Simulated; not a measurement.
# Sb adsorbed on Au: density of states

Sb on a (110) slab of Au, 5 metal layers, one Sb atom per 2 × 2 cell, in a hollow between four metal atoms. Calculated with the PBE functional (a plane-wave cutoff of 420 eV and 6 × 6 × 1 k-points). Curves are smoothed (Gaussian, σ = 0.15 eV).

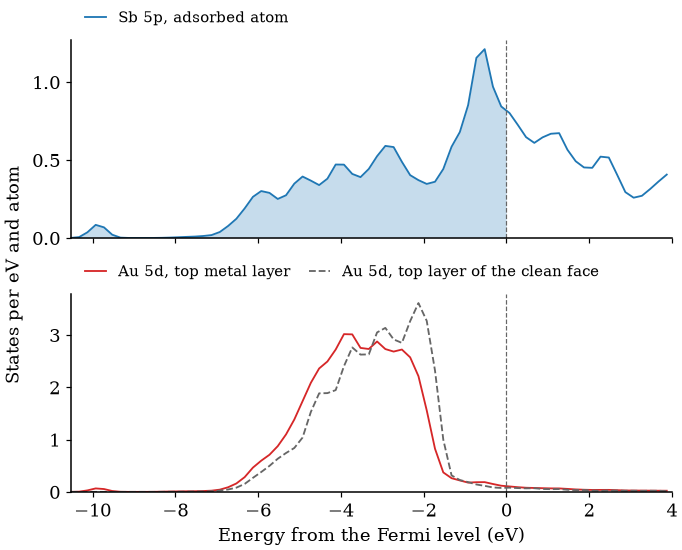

The filled Sb 5p states hold 3.3 electrons and peak at −2.9 eV and −0.5 eV. Counted from −8.9 eV up, the filled Au 5d states of the top metal layer are centred at −3.6 eV, against −3.2 eV without Sb. The work function is 4.72 eV, against 4.98 eV for the clean face.

Spin–orbit coupling is left out; it splits the Au 5d level in two, over 1 eV apart.

Measured cost of the runs behind these results (PBE, cutoff 420 eV), all on 1 × NVIDIA GB200 with 8 threads of Arm Neoverse V2, shared host:

| run | formula | atoms | k-mesh | wall time |
| --- | --- | --- | --- | --- |
| relaxation of atoms and DOS | Au | 5 | 10×14×1 | 4.5 s |
| SCF, states at listed k-points and DOS | SbAu20 | 21 | 6×6×1 | 8.5 s |
